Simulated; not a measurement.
## Nudged elastic band, with input and output: Sn23O48 (part 1 of 5)

Sn23O48 (defect cell, 71 atoms in the cell), computed with DFT, PBEsol, PAW, plane waves.

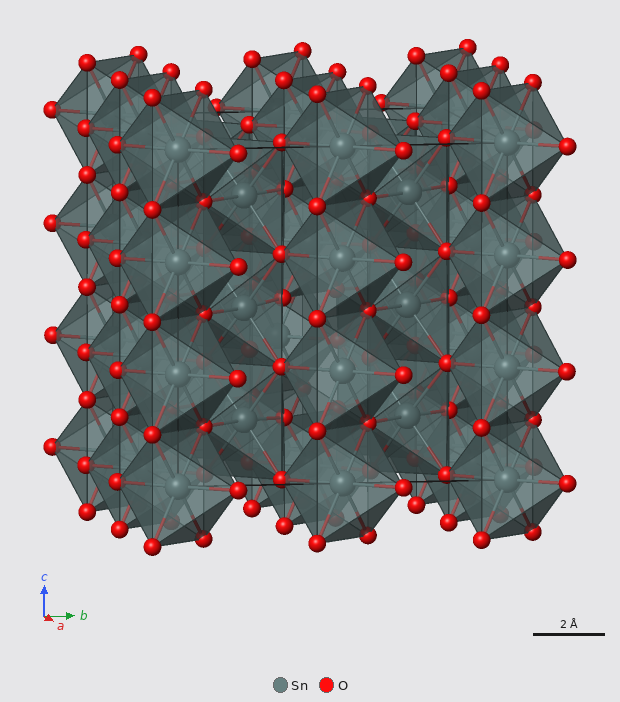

Figure 1. The structure as given in the input (polyhedral view of the cell of the calculation, seen slightly off an axis; polyhedra are completed across the faces of the cell). An atom can appear more than once, as a periodic image.

### Input file
```yaml
crystal:
  lattice:
    - [9.538092, 0.000000, 0.000000]
    - [0.000000, 9.538092, 0.000000]
    - [0.000000, 0.000000, 9.636303]
  atoms:
    - { symbol: Sn, position: [0.999556, 0.999749, 0.000350] }
    - { symbol: Sn, position: [0.999765, 0.000078, 0.333399] }
    - { symbol: Sn, position: [0.000003, 0.000237, 0.666448] }
    - { symbol: Sn, position: [0.000018, 0.500396, 0.000049] }
    - { symbol: Sn, position: [0.999825, 0.499890, 0.333412] }
    - { symbol: Sn, position: [0.999663, 0.499300, 0.666748] }
    - { symbol: Sn, position: [0.500385, 0.000010, 0.000042] }
    - { symbol: Sn, position: [0.499823, 0.999844, 0.333394] }
    - { symbol: Sn, position: [0.499291, 0.999674, 0.666775] }
    - { symbol: Sn, position: [0.499665, 0.499857, 0.003464] }
    - { symbol: Sn, position: [0.499897, 0.500122, 0.663353] }
    - { symbol: Sn, position: [0.252193, 0.252228, 0.168569] }
    - { symbol: Sn, position: [0.252898, 0.252917, 0.497998] }
    - { symbol: Sn, position: [0.248744, 0.248808, 0.833542] }
    - { symbol: Sn, position: [0.250362, 0.749589, 0.167273] }
    - { symbol: Sn, position: [0.250075, 0.749364, 0.499529] }
    - { symbol: Sn, position: [0.250633, 0.749066, 0.833412] }
    - { symbol: Sn, position: [0.749343, 0.250627, 0.167264] }
    - { symbol: Sn, position: [0.749069, 0.250396, 0.499511] }
    - { symbol: Sn, position: [0.748877, 0.250781, 0.833392] }
    - { symbol: Sn, position: [0.746905, 0.746920, 0.168829] }
    - { symbol: Sn, position: [0.747620, 0.747641, 0.498257] }
    - { symbol: Sn, position: [0.750921, 0.750975, 0.833268] }
    - { symbol: O, position: [0.153004, 0.153152, 0.001519] }
    - { symbol: O, position: [0.151396, 0.151356, 0.333521] }
    - { symbol: O, position: [0.153338, 0.153516, 0.665029] }
    - { symbol: O, position: [0.149136, 0.656054, 0.999000] }
    - { symbol: O, position: [0.148990, 0.656151, 0.333164] }
    - { symbol: O, position: [0.149204, 0.655161, 0.667876] }
    - { symbol: O, position: [0.655796, 0.149390, 0.999015] }
    - { symbol: O, position: [0.655978, 0.149137, 0.333157] }
    - { symbol: O, position: [0.654968, 0.149382, 0.667853] }
    - { symbol: O, position: [0.653722, 0.653669, 0.998514] }
    - { symbol: O, position: [0.652944, 0.652817, 0.333919] }
    - { symbol: O, position: [0.653733, 0.653797, 0.667778] }
    - { symbol: O, position: [0.345930, 0.346035, 0.998972] }
    - { symbol: O, position: [0.347272, 0.346629, 0.332917] }
    - { symbol: O, position: [0.346031, 0.346089, 0.668352] }
    - { symbol: O, position: [0.344498, 0.850554, 0.998934] }
    - { symbol: O, position: [0.343546, 0.850731, 0.333636] }
    - { symbol: O, position: [0.343709, 0.850503, 0.667807] }
    - { symbol: O, position: [0.850239, 0.344791, 0.998922] }
    - { symbol: O, position: [0.850447, 0.343830, 0.333632] }
    - { symbol: O, position: [0.850227, 0.343960, 0.667768] }
    - { symbol: O, position: [0.846281, 0.846390, 0.001749] }
    - { symbol: O, position: [0.848462, 0.848424, 0.333293] }
    - { symbol: O, position: [0.846632, 0.846752, 0.665337] }
    - { symbol: O, position: [0.097064, 0.404147, 0.166519] }
    - { symbol: O, position: [0.097228, 0.404003, 0.500039] }
    - { symbol: O, position: [0.097213, 0.403531, 0.833531] }
    - { symbol: O, position: [0.097176, 0.902916, 0.166203] }
    - { symbol: O, position: [0.096739, 0.902518, 0.500600] }
    - { symbol: O, position: [0.096614, 0.903202, 0.833395] }
    - { symbol: O, position: [0.602588, 0.400499, 0.156139] }
    - { symbol: O, position: [0.598802, 0.396762, 0.510659] }
    - { symbol: O, position: [0.596308, 0.403460, 0.833395] }
    - { symbol: O, position: [0.595772, 0.902556, 0.166760] }
    - { symbol: O, position: [0.595560, 0.902654, 0.500305] }
    - { symbol: O, position: [0.596210, 0.902499, 0.833277] }
    - { symbol: O, position: [0.404160, 0.097113, 0.166469] }
    - { symbol: O, position: [0.403906, 0.097110, 0.500085] }
    - { symbol: O, position: [0.403460, 0.097283, 0.833530] }
    - { symbol: O, position: [0.400276, 0.602960, 0.156015] }
    - { symbol: O, position: [0.396668, 0.599361, 0.510768] }
    - { symbol: O, position: [0.403310, 0.596526, 0.833399] }
    - { symbol: O, position: [0.902680, 0.097448, 0.166172] }
    - { symbol: O, position: [0.902267, 0.097085, 0.500614] }
    - { symbol: O, position: [0.903027, 0.096797, 0.833410] }
    - { symbol: O, position: [0.902548, 0.595792, 0.166717] }
    - { symbol: O, position: [0.902611, 0.595602, 0.500343] }
    - { symbol: O, position: [0.902488, 0.596295, 0.833281] }
  symmetry: { detect: false }
kpoints:
  mp_grid: { grid: [1, 1, 1], shift: [0.25, 0.25, 0.25] }
hamiltonian:
  xc: pbesol
scf:
  occupations: { method: fermi_dirac, width: 0.01 }
neb:
  images: 5
  f_tol: 0.06
  max_iterations: 90
  relax_end_points: true
  final_atoms:
    - { symbol: Sn, position: [0.999556, 0.999749, 0.000350] }
    - { symbol: Sn, position: [0.999765, 0.000078, 0.333399] }
    - { symbol: Sn, position: [0.000003, 0.000237, 0.666448] }
    - { symbol: Sn, position: [0.000018, 0.500396, 0.000049] }
    - { symbol: Sn, position: [0.999825, 0.499890, 0.333412] }
    - { symbol: Sn, position: [0.999663, 0.499300, 0.666748] }
    - { symbol: Sn, position: [0.500385, 0.000010, 0.000042] }
    - { symbol: Sn, position: [0.499823, 0.999844, 0.333394] }
    - { symbol: Sn, position: [0.499291, 0.999674, 0.666775] }
    - { symbol: Sn, position: [0.499665, 0.499857, 0.003464] }
    - { symbol: Sn, position: [0.499897, 0.500122, 0.663353] }
    - { symbol: Sn, position: [0.252193, 0.252228, 0.168569] }
    - { symbol: Sn, position: [0.252898, 0.252917, 0.497998] }
    - { symbol: Sn, position: [0.248744, 0.248808, 0.833542] }
    - { symbol: Sn, position: [0.250362, 0.749589, 0.167273] }
    - { symbol: Sn, position: [0.250075, 0.749364, 0.499529] }
    - { symbol: Sn, position: [0.250633, 0.749066, 0.833412] }
    - { symbol: Sn, position: [0.749343, 0.250627, 0.167264] }
    - { symbol: Sn, position: [0.749069, 0.250396, 0.499511] }
    - { symbol: Sn, position: [0.748877, 0.250781, 0.833392] }
    - { symbol: Sn, position: [0.500000, 0.500000, 0.333330] }
    - { symbol: Sn, position: [0.747620, 0.747641, 0.498257] }
    - { symbol: Sn, position: [0.750921, 0.750975, 0.833268] }
    - { symbol: O, position: [0.153004, 0.153152, 0.001519] }
    - { symbol: O, position: [0.151396, 0.151356, 0.333521] }
    - { symbol: O, position: [0.153338, 0.153516, 0.665029] }
    - { symbol: O, position: [0.149136, 0.656054, 0.999000] }
    - { symbol: O, position: [0.148990, 0.656151, 0.333164] }
    - { symbol: O, position: [0.149204, 0.655161, 0.667876] }
    - { symbol: O, position: [0.655796, 0.149390, 0.999015] }
    - { symbol: O, position: [0.655978, 0.149137, 0.333157] }
    - { symbol: O, position: [0.654968, 0.149382, 0.667853] }
    - { symbol: O, position: [0.653722, 0.653669, 0.998514] }
    - { symbol: O, position: [0.652944, 0.652817, 0.333919] }
    - { symbol: O, position: [0.653733, 0.653797, 0.667778] }
    - { symbol: O, position: [0.345930, 0.346035, 0.998972] }
    - { symbol: O, position: [0.347272, 0.346629, 0.332917] }
    - { symbol: O, position: [0.346031, 0.346089, 0.668352] }
    - { symbol: O, position: [0.344498, 0.850554, 0.998934] }
    - { symbol: O, position: [0.343546, 0.850731, 0.333636] }
    - { symbol: O, position: [0.343709, 0.850503, 0.667807] }
    - { symbol: O, position: [0.850239, 0.344791, 0.998922] }
    - { symbol: O, position: [0.850447, 0.343830, 0.333632] }
    - { symbol: O, position: [0.850227, 0.343960, 0.667768] }
    - { symbol: O, position: [0.846281, 0.846390, 0.001749] }
    - { symbol: O, position: [0.848462, 0.848424, 0.333293] }
    - { symbol: O, position: [0.846632, 0.846752, 0.665337] }
    - { symbol: O, position: [0.097064, 0.404147, 0.166519] }
    - { symbol: O, position: [0.097228, 0.404003, 0.500039] }
    - { symbol: O, position: [0.097213, 0.403531, 0.833531] }
    - { symbol: O, position: [0.097176, 0.902916, 0.166203] }
    - { symbol: O, position: [0.096739, 0.902518, 0.500600] }
    - { symbol: O, position: [0.096614, 0.903202, 0.833395] }
    - { symbol: O, position: [0.602588, 0.400499, 0.156139] }
    - { symbol: O, position: [0.598802, 0.396762, 0.510659] }
    - { symbol: O, position: [0.596308, 0.403460, 0.833395] }
    - { symbol: O, position: [0.595772, 0.902556, 0.166760] }
    - { symbol: O, position: [0.595560, 0.902654, 0.500305] }
    - { symbol: O, position: [0.596210, 0.902499, 0.833277] }
    - { symbol: O, position: [0.404160, 0.097113, 0.166469] }
    - { symbol: O, position: [0.403906, 0.097110, 0.500085] }
    - { symbol: O, position: [0.403460, 0.097283, 0.833530] }
    - { symbol: O, position: [0.400276, 0.602960, 0.156015] }
    - { symbol: O, position: [0.396668, 0.599361, 0.510768] }
    - { symbol: O, position: [0.403310, 0.596526, 0.833399] }
    - { symbol: O, position: [0.902680, 0.097448, 0.166172] }
    - { symbol: O, position: [0.902267, 0.097085, 0.500614] }
    - { symbol: O, position: [0.903027, 0.096797, 0.833410] }
    - { symbol: O, position: [0.902548, 0.595792, 0.166717] }
    - { symbol: O, position: [0.902611, 0.595602, 0.500343] }
    - { symbol: O, position: [0.902488, 0.596295, 0.833281] }
```

Machine: 1 × NVIDIA H100 80GB HBM3, 4 threads of AMD EPYC, 45 GiB of memory available, shared host.

Launch command:
```bash
dft run in.yaml --threads 4 --pin off --max-ram 42750MiB --runs-dir r --events-out ev --progress --plain --backend cuda --devices 0, --max-vram 37GiB
```

### What the program printed
```
Pseudopotentials: kind: paw
Functional definition: PBEsol
  exchange = pbesol_x
  correlation = pbesol_c
parallel-image band execution: 3 concurrent image workers
NEB image 0
Crystal: 71 atoms, lattice volume = 876.665 Å³
Basis set: ecut = 420 eV, 17113 PW (Γ), exchange–correlation on 128×128×144 points (8 copies of the dense FFT grid, shifted against one another)
Bands: 376, of which v1, the nominal top of the filled ones, is band 305 counted from 1 (304 counted from 0)
Symmetry: 1 space group operations
k-points: 1
Non-local potential: Sn, projectors of the file, l = 0: 2, l = 1: 2, l = 2: 2, l = 3: 2
Non-local potential: O, projectors of the file, l = 0: 2, l = 1: 2, l = 2: 1
PAW form: soft (Blöchl's): semilocal exchange-correlation on the pseudo side does not see the compensation charge
PAW frozen core: Sn, regenerated for the run's functional, and the local potential with it (the file was generated under x = pbe(κ = 0.804, μ = 0.2195149727645171), c = pbe(β = 0.06672455060314922))
PAW frozen core: O, regenerated for the run's functional, and the local potential with it (the file was generated under x = pbe(κ = 0.804, μ = 0.2195149727645171), c = pbe(β = 0.06672455060314922))
PAW one-centre angular grid: Sn, 590 points (default); XC on 64 Gauss nodes
PAW one-centre angular grid: O, 110 points (default); XC on 64 Gauss nodes
Initial density: superposition of atomic densities (neutral atoms: chi_scale 0, normalization atom), corrected by the library's trained network
Initial wavefunctions: pseudopotential atomic-orbital guess
Functional: x = pbesol(κ = 0.804, μ = 0.12345679012345678), c = pbesol(β = 0.046)
SCF iter   1: F=—  HF=-163755.007033 eV  |F-HF|=—  |Δ(HF+E_count)|=         —  Δρ=2.41e-2  dr2=7.61e0  ethr=1.77e-3  ⟨swp⟩=5.0  Hψ=1376  notcnv=0  defer=38
preconditioner: auto → LDOS  [insulator: Δε(μ)=0.101 eV  Ē_g=19.073 eV  σ=0.010 eV  W_gap=0.99  n_scr=250 (ndim 8)  ℏωp=31.0 eV  f_vac=0.039  D(μ)=2.66/eV (n_scr^D=6)  ε∞_Penn≈3.6  β→1.0]
SCF iter   2: F=—  HF=-163754.993380 eV  |F-HF|=—  |Δ(HF+E_count)|=   1.37e-2  Δρ=2.79e-2  dr2=4.90e0  ethr=1.25e-3  ⟨swp⟩=2.0  Hψ=604  notcnv=0  defer=65
SCF iter   3: F=—  HF=-163753.951591 eV  |F-HF|=—  |Δ(HF+E_count)|=    1.04e0  Δρ=1.16e-2  dr2=1.31e0  ethr=8.03e-4  ⟨swp⟩=2.0  Hψ=459  notcnv=0  defer=65
SCF iter   4: F=—  HF=-163753.885516 eV  |F-HF|=—  |Δ(HF+E_count)|=   6.61e-2  Δρ=6.45e-3  dr2=6.21e-1  ethr=2.14e-4  ⟨swp⟩=2.0  Hψ=438  notcnv=0  defer=65
SCF iter   5: F=—  HF=-163753.842982 eV  |F-HF|=—  |Δ(HF+E_count)|=   4.25e-2  Δρ=3.01e-3  dr2=1.18e-1  ethr=1.02e-4  ⟨swp⟩=2.0  Hψ=327  notcnv=0  defer=65
SCF iter   6: F=—  HF=-163753.841595 eV  |F-HF|=—  |Δ(HF+E_count)|=   1.39e-3  Δρ=1.90e-3  dr2=5.37e-2  ethr=1.93e-5  ⟨swp⟩=2.0  Hψ=312  notcnv=0  defer=65
SCF iter   7: F=—  HF=-163753.842477 eV  |F-HF|=—  |Δ(HF+E_count)|=   8.82e-4  Δρ=3.08e-3  dr2=3.90e-2  ethr=8.81e-6  ⟨swp⟩=2.0  Hψ=327  notcnv=0  defer=65
SCF iter   8: F=—  HF=-163753.841768 eV  |F-HF|=—  |Δ(HF+E_count)|=   7.08e-4  Δρ=1.92e-3  dr2=1.52e-2  ethr=6.39e-6  ⟨swp⟩=2.0  Hψ=312  notcnv=0  defer=65
SCF iter   9: F=—  HF=-163753.842767 eV  |F-HF|=—  |Δ(HF+E_count)|=   9.99e-4  Δρ=4.77e-4  dr2=2.40e-3  ethr=2.50e-6  ⟨swp⟩=1.0  Hψ=311  notcnv=0  defer=65
SCF iter  10: F=—  HF=-163753.832662 eV  |F-HF|=—  |Δ(HF+E_count)|=   1.01e-2  Δρ=2.83e-4  dr2=9.72e-4  ethr=3.93e-7  ⟨swp⟩=1.0  Hψ=311  notcnv=0  defer=65
SCF iter  11: F=—  HF=-163753.834708 eV  |F-HF|=—  |Δ(HF+E_count)|=   2.05e-3  Δρ=1.98e-4  dr2=4.33e-4  ethr=1.59e-7  ⟨swp⟩=1.0  Hψ=311  notcnv=0  defer=65
SCF iter  12: F=—  HF=-163753.832689 eV  |F-HF|=—  |Δ(HF+E_count)|=   2.02e-3  Δρ=1.61e-4  dr2=2.31e-4  ethr=7.10e-8  ⟨swp⟩=1.0  Hψ=311  notcnv=0  defer=65
SCF iter  13: F=—  HF=-163753.832659 eV  |F-HF|=—  |Δ(HF+E_count)|=   3.02e-5  Δρ=9.25e-5  dr2=1.06e-4  ethr=3.79e-8  ⟨swp⟩=1.0  Hψ=311  notcnv=0  defer=65
SCF iter  14: F=—  HF=-163753.832663 eV  |F-HF|=—  |Δ(HF+E_count)|=   3.44e-6  Δρ=5.66e-5  dr2=3.64e-5  ethr=1.75e-8  ⟨swp⟩=2.0  Hψ=315  notcnv=0  defer=65
SCF iter  15: F=—  HF=-163753.836286 eV  |F-HF|=—  |Δ(HF+E_count)|=   3.62e-3  Δρ=4.35e-5  dr2=2.25e-5  ethr=5.96e-9  ⟨swp⟩=1.0  Hψ=376  notcnv=0  defer=65
SCF iter  16: F=—  HF=-163753.836285 eV  |F-HF|=—  |Δ(HF+E_count)|=   7.55e-7  Δρ=2.51e-5  dr2=5.18e-6  ethr=3.68e-9  ⟨swp⟩=1.0  Hψ=311  notcnv=0  defer=65
SCF iter  17: F=—  HF=-163753.836285 eV  |F-HF|=—  |Δ(HF+E_count)|=   3.46e-7  Δρ=1.66e-5  dr2=1.66e-6  ethr=8.50e-10  ⟨swp⟩=2.0  Hψ=323  notcnv=0  defer=65
SCF iter  18: F=—  HF=-163753.836285 eV  |F-HF|=—  |Δ(HF+E_count)|=   4.09e-8  Δρ=1.26e-5  dr2=8.19e-7  ethr=2.72e-10  ⟨swp⟩=2.0  Hψ=312  notcnv=0  defer=65
SCF iter  19: F=—  HF=-163753.836285 eV  |F-HF|=—  |Δ(HF+E_count)|=   3.38e-8  Δρ=6.49e-6  dr2=3.21e-7  ethr=1.34e-10  ⟨swp⟩=1.0  Hψ=311  notcnv=0  defer=65
SCF iter  20: F=—  HF=-163753.836285 eV  |F-HF|=—  |Δ(HF+E_count)|=   1.74e-8  Δρ=3.79e-6  dr2=1.38e-7  ethr=5.27e-11  ⟨swp⟩=2.0  Hψ=421  notcnv=0  defer=65
NSCF: frozen V_eff on 1 k-points
NEB image 6
preconditioner: auto → LDOS  [insulator: Δε(μ)=0.040 eV  Ē_g=19.016 eV  σ=0.010 eV  W_gap=0.76  n_scr=250 (ndim 8)  ℏωp=31.0 eV  f_vac=0.036  D(μ)=42.06/eV (n_scr^D=388)  ε∞_Penn≈3.7  β→1.0]
NSCF: frozen V_eff on 1 k-points
NEB end point (image 0): max|allowed force component| = 1.764e-2 eV/Å (the criterion of neb.relax_end_points is 1.200e-2)
NEB end point (image 6): max|allowed force component| = 2.058e0 eV/Å (the criterion of neb.relax_end_points is 1.200e-2)
NEB image 0, for its relaxation
Initial density: handed on by an earlier stage of this run
Initial wavefunctions: those handed on with the density
preconditioner: auto → LDOS  [insulator: Δε(μ)=0.025 eV  Ē_g=19.089 eV  σ=0.010 eV  W_gap=0.55  n_scr=250 (ndim 8)  ℏωp=31.0 eV  f_vac=0.031  D(μ)=76.31/eV (n_scr^D=932)  ε∞_Penn≈3.6  β→1.0]
NEB image 0, for its relaxation
preconditioner: auto → LDOS  [insulator: Δε(μ)=0.024 eV  Ē_g=19.089 eV  σ=0.010 eV  W_gap=0.54  n_scr=250 (ndim 8)  ℏωp=31.0 eV  f_vac=0.031  D(μ)=77.06/eV (n_scr^D=932)  ε∞_Penn≈3.6  β→1.0]
NEB image 0
preconditioner: auto → LDOS  [insulator: Δε(μ)=0.025 eV  Ē_g=19.089 eV  σ=0.010 eV  W_gap=0.55  n_scr=250 (ndim 8)  ℏωp=31.0 eV  f_vac=0.031  D(μ)=76.30/eV (n_scr^D=932)  ε∞_Penn≈3.6  β→1.0]
NSCF: frozen V_eff on 1 k-points
NEB end point (image 0): relaxed in 15 SCF iterations, 0.000497 eV lower, largest move of an atom 0.006 Å; not tested for a saddle point
NEB image 6, for its relaxation
preconditioner: auto → LDOS  [metal: Δε(μ)=0.008 eV  Ē_g=19.036 eV  σ=0.010 eV  W_gap=0.19  n_scr=250 (ndim 8)  ℏωp=31.0 eV  f_vac=0.028  D(μ)=98.96/eV (n_scr^D=1356)  β→1.0]
NEB image 6, for its relaxation
preconditioner: auto → LDOS  [insulator: Δε(μ)=0.027 eV  Ē_g=19.074 eV  σ=0.010 eV  W_gap=0.58  n_scr=250 (ndim 8)  ℏωp=31.0 eV  f_vac=0.030  D(μ)=82.95/eV (n_scr^D=1028)  ε∞_Penn≈3.6  β→1.0]
NEB image 6, for its relaxation
preconditioner: auto → LDOS  [insulator: Δε(μ)=0.039 eV  Ē_g=19.087 eV  σ=0.010 eV  W_gap=0.76  n_scr=250 (ndim 8)  ℏωp=31.0 eV  f_vac=0.031  D(μ)=43.05/eV (n_scr^D=388)  ε∞_Penn≈3.6  β→1.0]
NEB image 6, for its relaxation
preconditioner: auto → LDOS  [metal: Δε(μ)=0.020 eV  Ē_g=19.094 eV  σ=0.010 eV  W_gap=0.45  n_scr=250 (ndim 8)  ℏωp=31.0 eV  f_vac=0.031  D(μ)=103.48/eV (n_scr^D=1426)  β→1.0]
NEB image 6, for its relaxation
preconditioner: auto → LDOS  [metal: Δε(μ)=0.019 eV  Ē_g=19.091 eV  σ=0.010 eV  W_gap=0.43  n_scr=250 (ndim 8)  ℏωp=31.0 eV  f_vac=0.031  D(μ)=106.02/eV (n_scr^D=1510)  β→1.0]
NEB image 6, for its relaxation
preconditioner: auto → LDOS  [metal: Δε(μ)=0.020 eV  Ē_g=19.091 eV  σ=0.010 eV  W_gap=0.46  n_scr=250 (ndim 8)  ℏωp=31.0 eV  f_vac=0.031  D(μ)=100.28/eV (n_scr^D=1364)  β→1.0]
NEB image 6, for its relaxation
preconditioner: auto → LDOS  [metal: Δε(μ)=0.018 eV  Ē_g=19.091 eV  σ=0.010 eV  W_gap=0.42  n_scr=250 (ndim 8)  ℏωp=31.0 eV  f_vac=0.031  D(μ)=104.72/eV (n_scr^D=1466)  β→1.0]
NEB image 6, for its relaxation
preconditioner: auto → LDOS  [metal: Δε(μ)=0.021 eV  Ē_g=19.091 eV  σ=0.010 eV  W_gap=0.47  n_scr=250 (ndim 8)  ℏωp=31.0 eV  f_vac=0.031  D(μ)=97.99/eV (n_scr^D=1356)  β→1.0]
NEB image 6
preconditioner: auto → LDOS  [metal: Δε(μ)=0.020 eV  Ē_g=19.091 eV  σ=0.010 eV  W_gap=0.46  n_scr=250 (ndim 8)  ℏωp=31.0 eV  f_vac=0.031  D(μ)=100.07/eV (n_scr^D=1356)  β→1.0]
NSCF: frozen V_eff on 1 k-points
NEB end point (image 6): relaxed in 145 SCF iterations, 0.978127 eV lower, largest move of an atom 0.143 Å; not tested for a saddle point
NEB image 1
preconditioner: auto → LDOS  [insulator: Δε(μ)=0.083 eV  Ē_g=19.061 eV  σ=0.010 eV  W_gap=0.97  n_scr=250 (ndim 8)  ℏωp=31.0 eV  f_vac=0.039  D(μ)=6.12/eV (n_scr^D=18)  ε∞_Penn≈3.6  β→1.0]
NEB image 2
preconditioner: auto → Resta (q_TF=auto, 2.568 Å⁻¹)  ε∞=3.6  [insulator: Δε(μ)=0.164 eV  Ē_g=19.033 eV  σ=0.010 eV  W_gap=1.00  n_scr=250 (ndim 8)  ℏωp=30.9 eV  f_vac=0.036  D(μ)=0.15/eV (n_scr^D=0)  ε∞_Penn≈3.6]
```

Run time: the PBEsol path search behind this (71 atoms in its input) needed 14 min of wall time on one NVIDIA H100 GPU, with 4 threads of AMD EPYC 7R13. The machine was shared, and the program was a development build.
